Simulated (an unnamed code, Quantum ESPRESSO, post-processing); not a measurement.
# Fe(100), 5 layers: capacitance across a vacuum gap, part 5 of 9

Wanted: the capacitance of Fe(100), 5 layers by the effective screening medium.

Quantum ESPRESSO 7.5; plane-wave DFT, PBE, GBRV ultrasoft pseudopotentials; geometry by the unnamed code with PAW datasets.

So far. Step 7 (SCF with pw.x: charge 0.0247 e): The electrode's potential over the Fermi level goes from 4.788 to 5.722 eV, the far face's from 3.863 to 3.860 eV.

**8. SCF with pw.x: charge 0.0494 e**

Input file q5.in:

```
&control
  prefix = 'q5'
  outdir = './out'
  pseudo_dir = './pseudo'
  calculation = 'scf'
  tprnfor = .true.
/
&system
  ibrav = 0
  nat = 5
  ntyp = 1
  ecutwfc = 40
  ecutrho = 200
  occupations = 'smearing'
  smearing = 'mv'
  degauss = 0.02
  assume_isolated = 'esm'
  esm_bc = 'bc3'
  tot_charge = 0.0494
  nspin = 2
  starting_magnetization(1) = 0.42
/
&electrons
  conv_thr = 1e-08
  mixing_beta = 0.4
  electron_maxstep = 120
  mixing_mode = 'local-TF'
  startingpot = 'file'
/
ATOMIC_SPECIES
  Fe  55.8450  fe_pbe_v1.5.uspp.F.UPF
CELL_PARAMETERS angstrom
  2.87000000000000 0.00000000000000 0.00000000000000
  0.00000000000000 2.87000000000000 0.00000000000000
  0.00000000000000 0.00000000000000 20.74000000000000
ATOMIC_POSITIONS crystal
  Fe  0.000000000000 0.000000000000 -0.015867203850
  Fe  0.500000000000 0.500000000000 0.053322767150
  Fe  0.000000000000 0.000000000000 0.122512738250
  Fe  0.500000000000 0.500000000000 0.191857729732
  Fe  -0.000000000000 0.000000000000 0.256947242423
K_POINTS automatic
  8 8 1 0 0 0
```

The run is started by

```bash
> cp -r out/q4.save out/q5.save
> OMP_NUM_THREADS=1 mpirun -n 4 pw.x -nk 4 -in q5.in > q5.out
```

What it wrote:

```text
[banner, memory and clock lines left out]
Program PWSCF v.7.5 starts
[...]
Message from routine setup:
[...]
number of electrons       =        79.95
     number of Kohn-Sham states=           48
     kinetic-energy cutoff     =      40.0000  Ry
     charge density cutoff     =     200.0000  Ry
[...]
number of k points=    15  Marzari-Vanderbilt smearing, width (Ry)=  0.0200
[...]
Dense  grid:    55129 G-vectors     FFT dimensions: (  25,  25, 180)
[...]
The initial density is read from file :
[...]
negative rho (up, down):  3.499E-04 7.484E-04
     Starting wfcs are   65 randomized atomic wfcs
[...]
negative rho (up, down):  4.975E-04 7.226E-04
[...]
estimated scf accuracy    <       5.39376614 Ry
     total magnetization       =    12.97 Bohr mag/cell
     absolute magnetization    =    13.59 Bohr mag/cell
[...]
negative rho (up, down):  5.082E-04 7.602E-04
[...]
estimated scf accuracy    <       1.51764808 Ry
     total magnetization       =    13.16 Bohr mag/cell
     absolute magnetization    =    13.85 Bohr mag/cell
[...]
negative rho (up, down):  5.591E-04 8.051E-04
[...]
estimated scf accuracy    <       0.15196902 Ry
     total magnetization       =    13.54 Bohr mag/cell
     absolute magnetization    =    14.16 Bohr mag/cell
[...]
negative rho (up, down):  5.732E-04 8.314E-04
[...]
estimated scf accuracy    <       0.04087939 Ry
     total magnetization       =    13.43 Bohr mag/cell
     absolute magnetization    =    14.06 Bohr mag/cell
[...]
negative rho (up, down):  3.567E-04 6.227E-04
[...]
estimated scf accuracy    <       0.00965539 Ry
     total magnetization       =    13.56 Bohr mag/cell
     absolute magnetization    =    14.18 Bohr mag/cell
[...]
negative rho (up, down):  2.212E-04 4.700E-04
[...]
estimated scf accuracy    <       0.03061400 Ry
     total magnetization       =    13.59 Bohr mag/cell
     absolute magnetization    =    14.21 Bohr mag/cell
[...]
negative rho (up, down):  1.018E-04 3.147E-04
[...]
estimated scf accuracy    <       0.02259590 Ry
     total magnetization       =    13.63 Bohr mag/cell
     absolute magnetization    =    14.24 Bohr mag/cell
[...]
negative rho (up, down):  4.113E-05 2.016E-04
[...]
estimated scf accuracy    <       0.01220663 Ry
     total magnetization       =    13.64 Bohr mag/cell
     absolute magnetization    =    14.24 Bohr mag/cell
[...]
negative rho (up, down):  2.218E-05 1.500E-04
[...]
estimated scf accuracy    <       0.00380770 Ry
     total magnetization       =    13.64 Bohr mag/cell
     absolute magnetization    =    14.25 Bohr mag/cell
[...]
negative rho (up, down):  1.438E-05 1.238E-04
[...]
estimated scf accuracy    <       0.00219895 Ry
     total magnetization       =    13.65 Bohr mag/cell
     absolute magnetization    =    14.25 Bohr mag/cell
[...]
negative rho (up, down):  1.657E-05 1.439E-04
[...]
estimated scf accuracy    <       0.00036831 Ry
     total magnetization       =    13.64 Bohr mag/cell
     absolute magnetization    =    14.25 Bohr mag/cell
[...]
negative rho (up, down):  2.095E-05 1.629E-04
[...]
estimated scf accuracy    <       0.00042788 Ry
     total magnetization       =    13.64 Bohr mag/cell
     absolute magnetization    =    14.25 Bohr mag/cell
[...]
negative rho (up, down):  2.981E-05 2.029E-04
[...]
estimated scf accuracy    <       0.00031347 Ry
     total magnetization       =    13.63 Bohr mag/cell
     absolute magnetization    =    14.24 Bohr mag/cell
[...]
negative rho (up, down):  7.266E-05 3.433E-04
[...]
estimated scf accuracy    <       0.00045205 Ry
     total magnetization       =    13.63 Bohr mag/cell
     absolute magnetization    =    14.24 Bohr mag/cell
[...]
negative rho (up, down):  9.387E-05 3.957E-04
[...]
estimated scf accuracy    <       0.00026606 Ry
     total magnetization       =    13.64 Bohr mag/cell
     absolute magnetization    =    14.25 Bohr mag/cell
[...]
negative rho (up, down):  1.421E-04 4.793E-04
[...]
estimated scf accuracy    <       0.00028301 Ry
     total magnetization       =    13.64 Bohr mag/cell
     absolute magnetization    =    14.25 Bohr mag/cell
[...]
negative rho (up, down):  2.901E-04 6.851E-04
[...]
estimated scf accuracy    <       0.00004897 Ry
     total magnetization       =    13.64 Bohr mag/cell
     absolute magnetization    =    14.25 Bohr mag/cell
[...]
negative rho (up, down):  3.062E-04 7.031E-04
[...]
estimated scf accuracy    <       0.00002055 Ry
     total magnetization       =    13.64 Bohr mag/cell
     absolute magnetization    =    14.25 Bohr mag/cell
[...]
negative rho (up, down):  3.261E-04 7.272E-04
[...]
estimated scf accuracy    <       0.00003827 Ry
     total magnetization       =    13.64 Bohr mag/cell
     absolute magnetization    =    14.25 Bohr mag/cell
[...]
negative rho (up, down):  3.011E-04 7.031E-04
[...]
estimated scf accuracy    <       0.00003769 Ry
     total magnetization       =    13.64 Bohr mag/cell
     absolute magnetization    =    14.25 Bohr mag/cell
[...]
negative rho (up, down):  3.149E-04 7.203E-04
[...]
estimated scf accuracy    <       0.00001128 Ry
     total magnetization       =    13.64 Bohr mag/cell
     absolute magnetization    =    14.25 Bohr mag/cell
[...]
negative rho (up, down):  3.382E-04 7.478E-04
[...]
estimated scf accuracy    <       0.00000694 Ry
     total magnetization       =    13.64 Bohr mag/cell
     absolute magnetization    =    14.25 Bohr mag/cell
[...]
negative rho (up, down):  3.445E-04 7.559E-04
[...]
estimated scf accuracy    <       0.00000139 Ry
     total magnetization       =    13.64 Bohr mag/cell
     absolute magnetization    =    14.25 Bohr mag/cell
[...]
negative rho (up, down):  3.391E-04 7.502E-04
[...]
estimated scf accuracy    <       0.00000165 Ry
     total magnetization       =    13.64 Bohr mag/cell
     absolute magnetization    =    14.25 Bohr mag/cell
[...]
negative rho (up, down):  3.429E-04 7.540E-04
[...]
estimated scf accuracy    <       0.00000161 Ry
     total magnetization       =    13.64 Bohr mag/cell
     absolute magnetization    =    14.25 Bohr mag/cell
[...]
negative rho (up, down):  3.538E-04 7.663E-04
[...]
estimated scf accuracy    <       0.00000043 Ry
     total magnetization       =    13.64 Bohr mag/cell
     absolute magnetization    =    14.25 Bohr mag/cell
[...]
negative rho (up, down):  3.702E-04 7.847E-04
[...]
estimated scf accuracy    <       0.00000037 Ry
     total magnetization       =    13.64 Bohr mag/cell
     absolute magnetization    =    14.25 Bohr mag/cell
[...]
negative rho (up, down):  3.704E-04 7.852E-04
[...]
estimated scf accuracy    <       0.00000017 Ry
     total magnetization       =    13.64 Bohr mag/cell
     absolute magnetization    =    14.25 Bohr mag/cell
[...]
negative rho (up, down):  3.689E-04 7.835E-04
[...]
estimated scf accuracy    <       0.00000005 Ry
     total magnetization       =    13.64 Bohr mag/cell
     absolute magnetization    =    14.25 Bohr mag/cell
[...]
negative rho (up, down):  3.688E-04 7.833E-04
[...]
estimated scf accuracy    <       0.00000002 Ry
     total magnetization       =    13.64 Bohr mag/cell
     absolute magnetization    =    14.25 Bohr mag/cell
[...]
negative rho (up, down):  3.682E-04 7.826E-04
[...]
estimated scf accuracy    <       0.00000001 Ry
     total magnetization       =    13.64 Bohr mag/cell
     absolute magnetization    =    14.25 Bohr mag/cell
[...]
negative rho (up, down):  3.676E-04 7.818E-04
[...]
the Fermi energy is    -7.6483 ev
!    total energy              =   -1251.52874384 Ry
     estimated scf accuracy    <          3.0E-09 Ry
     smearing contrib. (-TS)   =       0.00186551 Ry
     internal energy E=F+TS    =   -1251.53060935 Ry
[...]
one-electron contribution =  -69544.43132674 Ry
     hartree contribution      =   34744.00742610 Ry
     xc contribution           =    -146.01932454 Ry
     ewald contribution        =   33694.91261583 Ry
     total magnetization       =    13.64 Bohr mag/cell
     absolute magnetization    =    14.25 Bohr mag/cell
     convergence has been achieved in  32 iterations
     negative rho (up, down):  3.676E-04 7.818E-04
[...]
Total force =     0.025077     Total SCF correction =     0.000506
[...]
```

Numbers from this step:

| Quantity | Value |
| --- | --- |
| Fermi energy | -7.648 eV |
| magnetization | 13.64 μB |
| absolute magnetization | 14.25 μB |
| site moments | 3.002, 2.481, 2.617, 2.420, 2.997 μB |
| vacuum line at the lower end of the cell, over the Fermi level | 3.868 eV |
| slope of the potential above | 1.089 eV/Å |
| vacuum line at the upper end of the cell, over the Fermi level | 7.652 eV |

The electrode's potential over the Fermi level goes from 5.722 to 7.652 eV, the far face's from 3.860 to 3.868 eV.

Gauss's law asks for a slope of 180.95 q/A = 1.085 eV/Å in the gap; the run gives 1.089.

Each curve counts from the Fermi level of its own run.

The potential energy (potential at -0.0247 e) oscillates, so the rows of the table below give means over windows of 1.44 Å about each position, cut where the curve ends. Its maxima inside the range that stand out by 2 % of the span (Å: eV): 0.3: -5.72, 1.8: -5.53, 3.2: -5.53, 4.6: -7.13, 7.5: 3.43. Its minima: -0.3: -16.9, 1.1: -16.8, 2.5: -16.8, 4.0: -16.9, 5.3: -17.0.

The runs together. The potential energy by z; means over each step:

```tsv
z (Å)	potential at -0.0247 e (eV)	potential at -0.0124 e (eV)	potential at 0 e (eV)	potential at 0.0124 e (eV)	potential at 0.0247 e (eV)	potential at 0.0494 e (eV)
-9.65	3.87	3.86	3.86	3.86	3.86	3.87
-8.21	3.86	3.86	3.86	3.86	3.86	3.87
-6.77	3.86	3.86	3.86	3.86	3.86	3.87
-5.33	3.86	3.85	3.86	3.86	3.86	3.87
-3.89	3.84	3.84	3.85	3.85	3.85	3.85
-2.45	3.52	3.52	3.53	3.53	3.52	3.53
-1.01	-5.06	-5.06	-5.06	-5.06	-5.06	-5.05
0.43	-11.3	-11.3	-11.3	-11.3	-11.3	-11.3
1.87	-11.2	-11.2	-11.2	-11.2	-11.2	-11.2
3.31	-11.2	-11.2	-11.2	-11.2	-11.2	-11.2
4.75	-12.4	-12.4	-12.4	-12.4	-12.4	-12.4
6.19	-2.61	-2.62	-2.62	-2.62	-2.61	-2.59
7.63	3.33	3.48	3.66	3.86	4.08	4.55
9.07	2.85	3.33	3.86	4.43	5.01	6.23
```

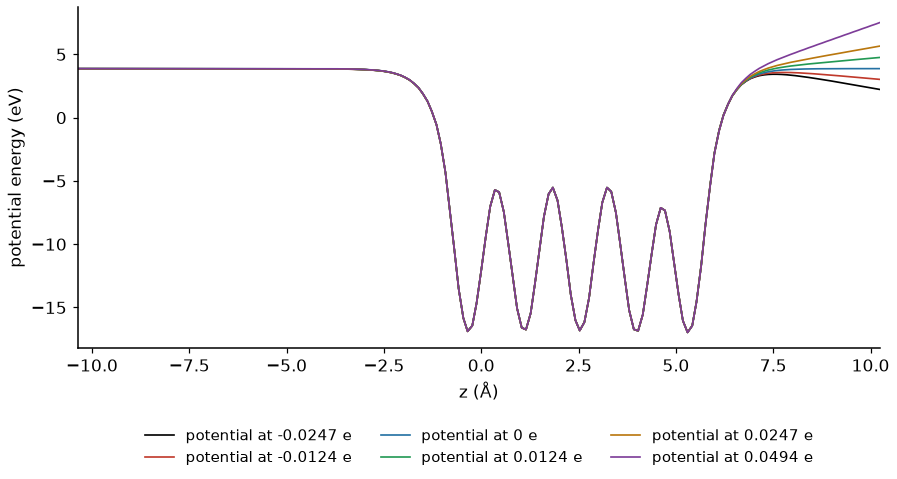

Potential energy against z.

**9. Potential against charge, and the capacitance**

Numbers from this step:

| Item | Value |
| --- | --- |
| mean capacitance (straight-line fit) | 2.615 μF/cm² |
| effective gap ε₀/C | 3.386 Å |

Electrode's potential less the Fermi level against charge of the slab:

```tsv
charge of the slab (1e13 e/cm²)	electrode's potential less the Fermi level (eV)
-3.00	2.16
-1.51	2.99
0.00	3.87
1.51	4.79
3.00	5.72
6.00	7.65
```

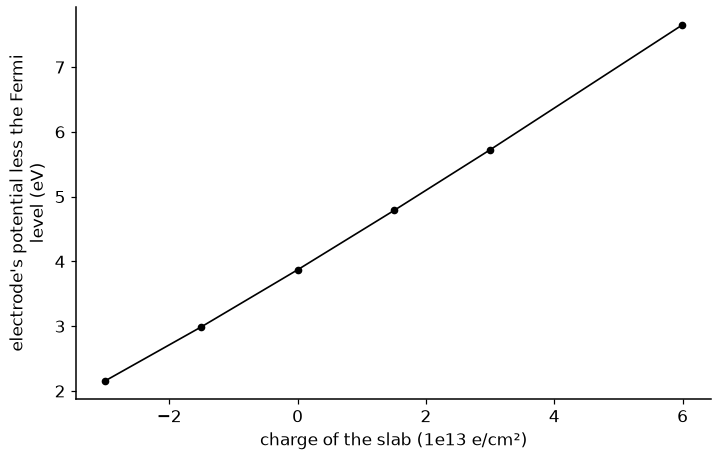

Electrode's potential less the Fermi level, plotted against charge of the slab.

Table of differential capacitance by charge of the slab:

```tsv
charge of the slab (1e13 e/cm²)	differential capacitance (μF/cm²)
-2.25	2.88
-0.75	2.73
0.75	2.63
2.25	2.56
4.50	2.49
```

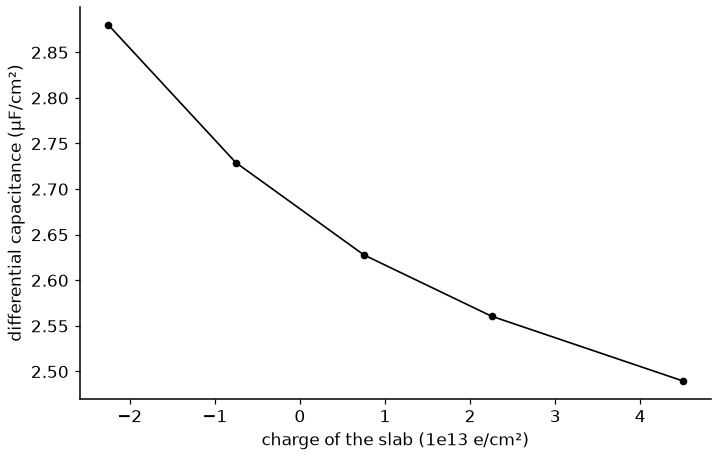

Differential capacitance, plotted against charge of the slab.

(Part 5 of 9 ends here.)

[Logs are printed without paths, hosts, clocks, repeated set-up lines and the standing remarks that a program may print on its own settings, such as how far it seeks lower states.]

[Hosts, paths, dates, database ids (printed as entryN), source tags and the programs' standing remarks are cut or masked in the printed files.]

[Maps of the electrostatic potential energy from the unnamed code leave out the sawtooth potential of an applied field or a dipole correction, so their vacuum need not be flat; planar profiles and work functions include it.]
